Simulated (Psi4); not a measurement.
**One shape, several levels: C3H5NO (methoxyacetonitrile)**

Wanted: a comparison of 4 runs (HF/STO-3G, HF/3-21G, B3LYP/6-31G*, HSE06/def2-SVP) of C3H5NO (methoxyacetonitrile). 

The results are computed with Psi4 1.11.

4 further runs of the same task are left out: 3 that didn't finish, 1 set aside as unsound or not needed.

**1. The system as given**

C3H5NO: 10 atoms, total charge 0, spin state singlet. As SMILES, `COCC#N`. One bond was lengthened or shortened from a relaxed shape.

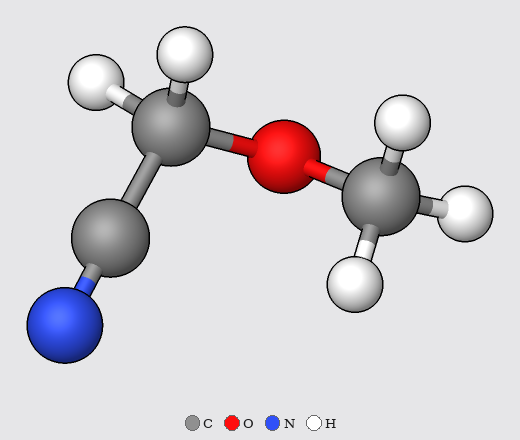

Viewed from a chosen angle; carbon grey, oxygen red, nitrogen blue, hydrogen white.

**2. Energy and gradient at HF/STO-3G (run 1)**

File job.inp:

```
memory 2200 mb

molecule {
  C
  O 1 1.410394
  C 2 1.392071 1 113.26936
  C 3 1.470776 2 112.98986 1 -66.06728
  N 4 1.149097 2 146.86588 3 -178.98084
  H 1 1.088659 2 106.80893 3 -178.07636
  H 1 1.096115 6 109.19488 2 120.67198
  H 1 1.097692 6 109.23173 7 119.11573
  H 3 1.2559 2 107.48139 1 174.31055
  H 3 1.100107 9 108.04816 2 120.94769
  symmetry c1
  no_reorient
  no_com
}

set {
  basis         STO-3G
  puream        true
  e_convergence 1e-09
  d_convergence 1e-08
  scf_type      pk
}

result, w = gradient('hf', return_wfn=True)
oeprop(w, 'MAYER_INDICES', 'QUADRUPOLE', 'DIPOLE', title='HF')
```

Run with:

```sh
$ psi4 -n 1 job.inp job.out
```

job.out:

```text
[...]
  Running in c1 symmetry.
[...]
  Nuclear repulsion =  160.177084381671875
[...]
  Multiplicity = 1
[...]
  Nalpha       = 19
  Nbeta        = 19
[...]
    Number of basis functions: 30
[...]
   @RHF iter   1:  -242.48885593861746   -3.41119e+00   1.75788e-02 ADIIS/DIIS
[...]
   @RHF iter  12:  -242.65757194270623   -1.19371e-12   7.06155e-09 DIIS
[...]
    Orbital Energies [Eh]
    ---------------------
    Doubly Occupied:
       1A    -20.306022     2A    -15.362060     3A    -11.166156
       4A    -11.112216     5A    -11.066697     6A     -1.348838
       7A     -1.175859     8A     -0.965404     9A     -0.875674
      10A     -0.678502    11A     -0.626771    12A     -0.625037
      13A     -0.570932    14A     -0.513952    15A     -0.483349
      16A     -0.443161    17A     -0.415264    18A     -0.395861
      19A     -0.370014
[...]
  @RHF Final Energy:  -242.65757194270623
   => Energetics <=
    Nuclear Repulsion Energy =            160.1770843816718752
    One-Electron Energy =                -648.6657726195998066
    Two-Electron Energy =                 245.8311162952217046
    Total Energy =                       -242.6575719427062268
[...]
  -Total Gradient:
     Atom            X                  Y                   Z
    ------   -----------------  -----------------  -----------------
       1       -0.001610503282     0.009527928054     0.017057581308
       2       -0.000981552504    -0.043665136871    -0.017598183656
       3       -0.028929970020     0.010662790907    -0.101097515299
       4        0.008815720755     0.007318492412    -0.001691810163
       5        0.015840816563     0.009424593963     0.003363985751
       6        0.000000458872    -0.001741570137     0.002001149205
       7       -0.001786274940    -0.000919906368     0.002745561336
       8        0.002491350880    -0.001438345889     0.002505808804
       9        0.008483412471     0.009271711086     0.096241664326
      10       -0.002323458796     0.001559442842    -0.003528241610
[...]
 Multipole Moments:
 ------------------------------------------------------------------------------------
     Multipole            Electronic (a.u.)      Nuclear  (a.u.)        Total (a.u.)
 ------------------------------------------------------------------------------------
 L = 1.  Multiply by 2.5417464519 to convert [e a0] to [Debye]
 Dipole X            :         -2.9048669            3.8693713            0.9645043
 Dipole Y            :         -2.2028125            2.4218292            0.2190166
 Dipole Z            :          2.3724472           -2.4988976           -0.1264504
 Magnitude           :                                                    0.9971091
 L = 2.  Multiply by 1.3450342976 to convert [e a0^2] to [Debye ang]
 Quadrupole XX       :       -141.2293558          117.9720131          -23.2573427
 Quadrupole XY       :       -109.9786084          106.6233930           -3.3552154
[...]
```

It took 4.5 s on 1 thread of Intel Xeon Platinum 8259CL at 2.50GHz (Skylake/Cascade Lake), shared host; peak memory 0.19 GiB.

**3. A single-point energy at HF/3-21G (run 2)**

File calc.py:

```python
import psi4

psi4.set_memory('2200 MB')
psi4.set_num_threads(1)
psi4.set_output_file('run.log', False)

m = psi4.geometry("""
0 1
C     -2.69190353     0.51009755     0.51789456
O     -1.05192361    -0.43816702    -1.35690273
C      1.34912461    -1.00816511    -0.44569569
C      2.75383363     1.23888933     0.39239785
N      3.82360759     3.00661474     1.06026486
H     -4.51254126     0.82331966    -0.38737874
H     -2.00045274     2.30144453     1.29474207
H     -2.92341387    -0.85233829     2.06484327
H      2.55712070    -2.03404451    -2.21230237
H      1.27827878    -2.34314323     1.14636078
units au
symmetry c1
no_reorient
no_com
""")

options = {'basis': '3-21G', 'reference': 'rhf', 'puream': True, 'e_convergence': 1e-09, 'd_convergence': 1e-08, 'scf_type': 'pk'}
psi4.set_options(options)

e, wfn = psi4.energy('scf', molecule=m, return_wfn=True)
psi4.oeprop(wfn, 'MAYER_INDICES', 'QUADRUPOLE', 'LOWDIN_CHARGES')
print(f'total energy {e:.8f} hartree = {e * 27.211386:.5f} eV')
for k, v in sorted(psi4.core.scalar_variables().items()):
    print(f'{k:45s} {v:18.10f}')
```

Run with:

```sh
$ python calc.py
```

run.log:

```text
[...]
  Running in c1 symmetry.
[...]
  Nuclear repulsion =  160.177093833683699
[...]
  Multiplicity = 1
[...]
  Nalpha       = 19
  Nbeta        = 19
[...]
    Number of basis functions: 55
[...]
   @RHF iter   1:  -244.30827240816356   -1.16137e+00   7.73815e-03 ADIIS/DIIS
[...]
   @RHF iter  13:  -244.40997336965771   -1.87583e-12   7.28565e-09 DIIS
[...]
    Orbital Energies [Eh]
    ---------------------
    Doubly Occupied:
       1A    -20.488174     2A    -15.516637     3A    -11.299459
       4A    -11.235383     5A    -11.227886     6A     -1.419178
       7A     -1.254375     8A     -1.022784     9A     -0.925677
      10A     -0.734048    11A     -0.687413    12A     -0.678637
      13A     -0.612205    14A     -0.562762    15A     -0.555516
      16A     -0.511438    17A     -0.477727    18A     -0.458854
      19A     -0.451987
[...]
  @RHF Final Energy:  -244.40997336965771
   => Energetics <=
    Nuclear Repulsion Energy =            160.1770938336836991
    One-Electron Energy =                -648.9338559325495908
    Two-Electron Energy =                 244.3467887292082139
    Total Energy =                       -244.4099733696577061
[...]
 Multipole Moments:
 ------------------------------------------------------------------------------------
     Multipole            Electronic (a.u.)      Nuclear  (a.u.)        Total (a.u.)
 ------------------------------------------------------------------------------------
 L = 1.  Multiply by 2.5417464519 to convert [e a0] to [Debye]
 Dipole X            :        -21.8727930           21.2151841           -0.6576089
 Dipole Y            :        -20.8617098           19.8811358           -0.9805740
 Dipole Z            :         -0.9810647            1.2604775            0.2794128
 Magnitude           :                                                    1.2132791
 L = 2.  Multiply by 1.3450342976 to convert [e a0^2] to [Debye ang]
 Quadrupole XX       :       -276.1631605          252.1767116          -23.9864489
 Quadrupole XY       :        -79.8070416           74.2067336           -5.6003081
[...]
```

The script printed:

```text
total energy -244.40997337 hartree = -6650.73413 eV
CURRENT ENERGY                                   -244.4099733697
CURRENT REFERENCE ENERGY                         -244.4099733697
DD SOLVATION ENERGY                                 0.0000000000
HF KINETIC ENERGY                                 243.6179858904
HF POTENTIAL ENERGY                              -488.0279592600
HF TOTAL ENERGY                                  -244.4099733697
HF VIRIAL RATIO                                     2.0032509401
NUCLEAR REPULSION ENERGY                          160.1770938337
ONE-ELECTRON ENERGY                              -648.9338559325
PCM POLARIZATION ENERGY                             0.0000000000
PE ENERGY                                           0.0000000000
SCF ITERATION ENERGY                             -244.4099733697
SCF ITERATIONS                                     13.0000000000
SCF TOTAL ENERGY                                 -244.4099733697
TWO-ELECTRON ENERGY                               244.3467887292
```

Run time: 4.5 s. Hardware: 1 thread of Intel Xeon Platinum 8259CL at 2.50GHz (Skylake/Cascade Lake), shared host; peak memory 0.2 GiB.

Run 3 isn't shown in full; the table further down has it.

**4. Energy and gradient at HSE06/def2-SVP (run 4)**

File calc.dat:

```
memory 2.2 GB

molecule {
  0 1
  C
  O 1 1.410394
  C 2 1.392071 1 113.26936
  C 3 1.470776 2 112.98986 1 -66.06728
  N 4 1.149097 2 146.86588 3 -178.98084
  H 1 1.088659 2 106.80893 3 -178.07636
  H 1 1.096115 6 109.19488 2 120.67198
  H 1 1.097692 6 109.23173 7 119.11573
  H 3 1.2559 2 107.48139 1 174.31055
  H 3 1.100107 9 108.04816 2 120.94769
  symmetry c1
}

set {
  basis                def2-SVP
  puream               true
  e_convergence        1e-09
  d_convergence        1e-08
  scf_type             pk
  dft_radial_points    99
  dft_spherical_points 590
}

result, w = gradient("hse06", return_wfn=True)
oeprop(w, "WIBERG_LOWDIN_INDICES", "MAYER_INDICES", "MULLIKEN_CHARGES", title="HSE06")
print_variables()
```

Run with:

```sh
$ psi4 -i calc.dat -o calc.out -n 1
```

calc.out:

```text
[...]
  Running in c1 symmetry.
[...]
  Nuclear repulsion =  160.177084381671904
[...]
  Multiplicity = 1
[...]
  Nalpha       = 19
  Nbeta        = 19
[...]
    Number of basis functions: 95
[...]
   @RKS iter   1:  -246.56374555805823   -4.41960e-01   7.02776e-03 DIIS/ADIIS
[...]
   @RKS iter  12:  -246.79703255196583   -1.10276e-11   4.89393e-09 DIIS
[...]
    Orbital Energies [Eh]
    ---------------------
    Doubly Occupied:
       1A    -19.228997     2A    -14.383434     3A    -10.333606
       4A    -10.277719     5A    -10.263514     6A     -1.075089
       7A     -0.916074     8A     -0.768784     9A     -0.683465
      10A     -0.544959    11A     -0.519844    12A     -0.501927
      13A     -0.441720    14A     -0.408656    15A     -0.371148
      16A     -0.359728    17A     -0.345936    18A     -0.325811
      19A     -0.291130
[...]
  @RKS Final Energy:  -246.79703255196583
   => Energetics <=
    Nuclear Repulsion Energy =            160.1770843816719037
    One-Electron Energy =                -651.2484328425193780
    Two-Electron Energy =                 270.0933091516041031
    DFT Exchange-Correlation Energy =     -25.8189932427224207
    Empirical Dispersion Energy =           0.0000000000000000
    VV10 Nonlocal Energy =                  0.0000000000000000
    Total Energy =                       -246.7970325519658275
[...]
 Multipole Moments:
 ------------------------------------------------------------------------------------
     Multipole            Electronic (a.u.)      Nuclear  (a.u.)        Total (a.u.)
 ------------------------------------------------------------------------------------
 L = 1.  Multiply by 2.5417464519 to convert [e a0] to [Debye]
 Dipole X            :         -2.7374711            3.8693713            1.1319001
 Dipole Y            :         -2.0753729            2.4218292            0.3464563
 Dipole Z            :          2.3343677           -2.4988976           -0.1645299
 Magnitude           :                                                    1.1951151
[...]
  -Total Gradient:
     Atom            X                  Y                   Z
    ------   -----------------  -----------------  -----------------
       1       -0.000592254991    -0.000155895549    -0.010100931127
       2        0.000004289987     0.005138503097    -0.000983804352
       3       -0.001478319563    -0.015924154737    -0.058255891030
       4       -0.016037135535    -0.008699086551    -0.007553847025
       5        0.016833568460     0.009739571913     0.004525559512
       6       -0.000178935228    -0.005541199801     0.002394973923
       7        0.004540093146     0.002322754361     0.002930702175
       8       -0.004299794041     0.002489504013     0.002900649968
       9        0.006097173449     0.007489012589     0.065204940557
      10       -0.004884424472     0.003134429891    -0.001064049508
[...]
  Mulliken Charges: (a.u.)
   Center  Symbol    Alpha    Beta     Spin     Total
       1     C     2.94308  2.94308  0.00000  0.11383
       2     O     4.19276  4.19276  0.00000 -0.38552
       3     C     2.90202  2.90202  0.00000  0.19596
       4     C     3.11759  3.11759  0.00000 -0.23518
       5     N     3.51061  3.51061  0.00000 -0.02122
       6     H     0.46887  0.46887  0.00000  0.06226
       7     H     0.47334  0.47334  0.00000  0.05332
       8     H     0.48650  0.48650  0.00000  0.02700
       9     H     0.44028  0.44028  0.00000  0.11944
      10     H     0.46494  0.46494  0.00000  0.07011
[...]
```

Run time: 2.2 min. Hardware: 1 thread of Intel Xeon Platinum 8259CL at 2.50GHz (Skylake/Cascade Lake), shared host; peak memory 1.1 GiB.

**5. The series**

```csv
run,level,task,Cartesian functions,energy (Eh),dipole moment (D),HOMO energy (eV),LUMO energy (eV),wall time
1,HF/STO-3G,gradient,no,-242.657572,2.53,-10.07,9.13,4.5 s
2,HF/3-21G,energy,no,-244.409973,3.08,-12.30,4.81,4.5 s
3,B3LYP/6-31G* (Cartesian functions),gradient,yes,-247.248080,3.04,-7.93,0.18,48 s
4,HSE06/def2-SVP,gradient,no,-246.797033,3.04,-7.92,-0.16,2.2 min
```

**6. Outcome**

| quantity | value |
| --- | --- |
| run 4: total energy | -246.79703 Eh |
| run 4: dipole moment | 3.04 D |
| run 4: HOMO energy | -7.92 eV |
| run 4: LUMO energy | -0.16 eV |
| run 4: HOMO–LUMO gap | 7.76 eV |
| run 4: largest force on an atom | 3.390 eV/Å |

The dipole moment (its size) runs from 2.53 D (HF/STO-3G) to 3.08 D (HF/3-21G). The HOMO–LUMO gap runs from 7.76 eV (HSE06/def2-SVP) to 19.20 eV (HF/STO-3G). The two ends differ in method and basis. Totals of different functionals can't be ranked against each other. In run 1 the basis is minimal, so the values are rough. All runs together took 3.2 min, the longest 2.2 min.
